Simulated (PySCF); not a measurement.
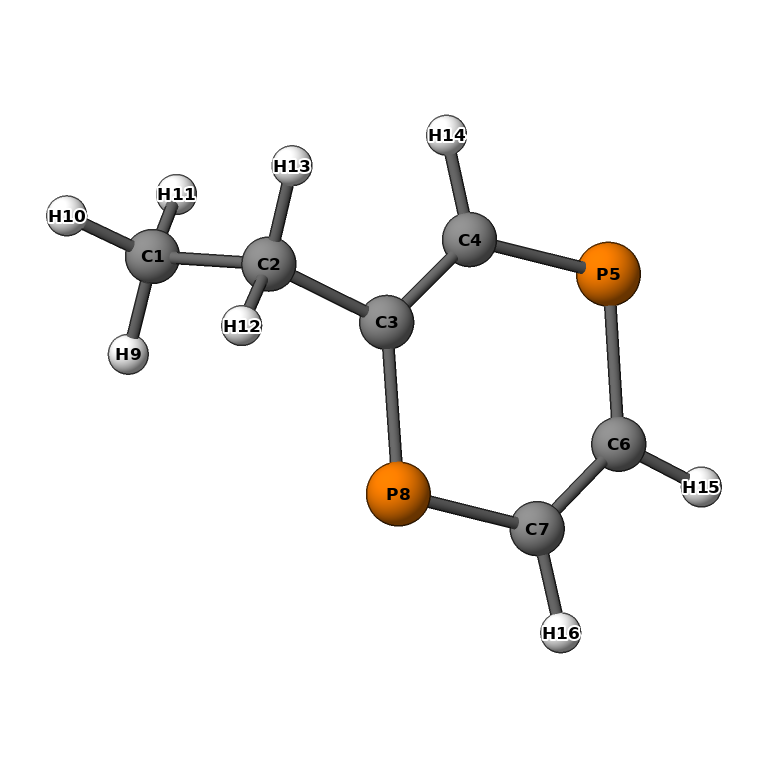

The questions are on isotropic NMR shieldings of the C atoms. Computed geometry: GFN2-xTB optimisation. No frequency run is at hand to confirm it as a minimum. Method: GIAO PBE0/pcSseg-1 NMR shielding, non-relativistic, gas phase (PySCF 2.14.0).

List the isotropic NMR shieldings of the C atoms.

```
atom  σ (ppm)
  C1    160.4
  C2    144.5
  C3     −3.8
  C4     22.0
  C6     23.3
  C7     17.9
```

The geometry is semi-empirical. Around P such bond lengths and angles can be off by a tenth of an ångström or more and by several degrees, and values that hang on the shape move with them.

Timing: the PBE0/pcSseg-1 NMR shielding run behind this (16 atoms in its input) took 30 s on one thread of Arm Neoverse V2, with a peak memory of 0.81 GiB. The host was shared with other jobs.
